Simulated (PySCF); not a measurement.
```xyz
14

N    -0.1304   -2.3138    0.7420
C     0.0382   -0.9473    0.2408
B     1.1694   -0.4910   -0.6641
C     1.1457    0.9674   -1.0590
C     0.1210    1.7970   -0.5898
C    -0.8992    1.3217    0.2444
C    -0.9271   -0.0246    0.6432
H     0.7430   -2.5715    1.2049
H    -0.1326   -2.9317   -0.0716
H     2.0441   -1.2781   -1.0423
H     1.8996    1.4381   -1.7090
H     0.0951    2.8617   -0.8722
H    -1.6840    2.0051    0.5903
H    -1.7366   -0.3788    1.2986
```

Geometry: PBE0-D3(BJ)/def2-SVP.

Level of theory: PBE0/pcSseg-1, SCF density, gas phase, non-relativistic in PySCF 2.14.0.

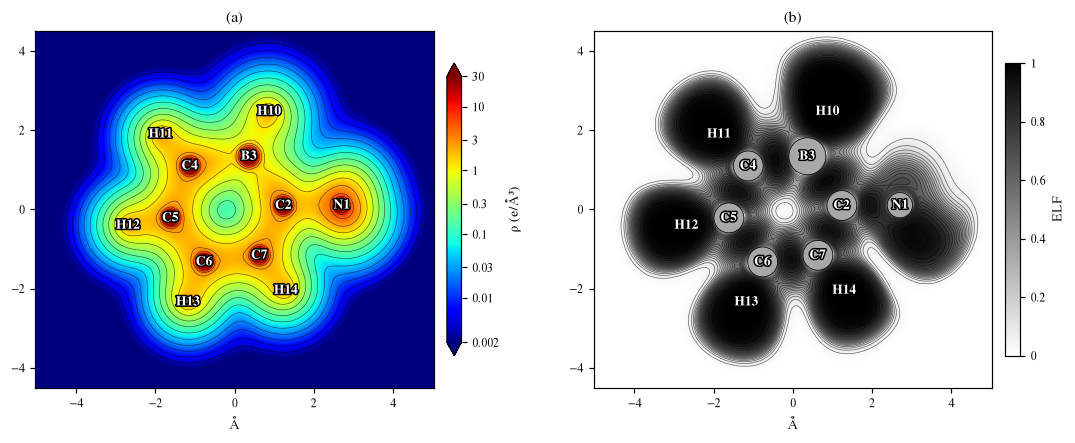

C5H7BN (SMILES Nc1[bH-]cccc1) (charge −1). (a) total electron density; (b) electron localisation function on the plane of atoms C4, C5 and H12. Grey discs cover the atomic cores in the ELF map.

Question: What do the fields say about this system?

Answer:
- Atoms in the plane: N, C, B and H.
- C–C (1.39 Å): the density is about 2.1 e/Å³ at the midpoint; the ELF peaks at about 0.95 between the atoms; a covalent bond.
- C–N (1.47 Å): ρ is about 1.9 e/Å³ halfway; the ELF peaks at about 0.95 between the atoms (a shared electron pair).
- C–B (1.51 Å): ρ at the midpoint is about 1.5 e/Å³; the ELF peaks at about 0.95 between the atoms (localised, covalent bonding).
- C–H (1.10 Å): ρ is about 1.9 e/Å³ halfway; the ELF climbs to about 1 towards the hydrogen, as it does in any bond to H (an ordinary covalent bond to hydrogen).
- B–H (1.24 Å): ρ is about 1.1 e/Å³ halfway; the ELF climbs to about 1 towards the hydrogen; a covalent bond by its length.
- The ELF also peaks beside N1, away from the bonds: lone-pair regions.

Time and hardware: the PBE0/pcSseg-1 NMR shielding run behind this (14 atoms in its input) took 31 s on one thread of Intel Xeon Platinum 8259CL, with a peak memory of 0.75 GiB. The host was shared, so the time is rough.
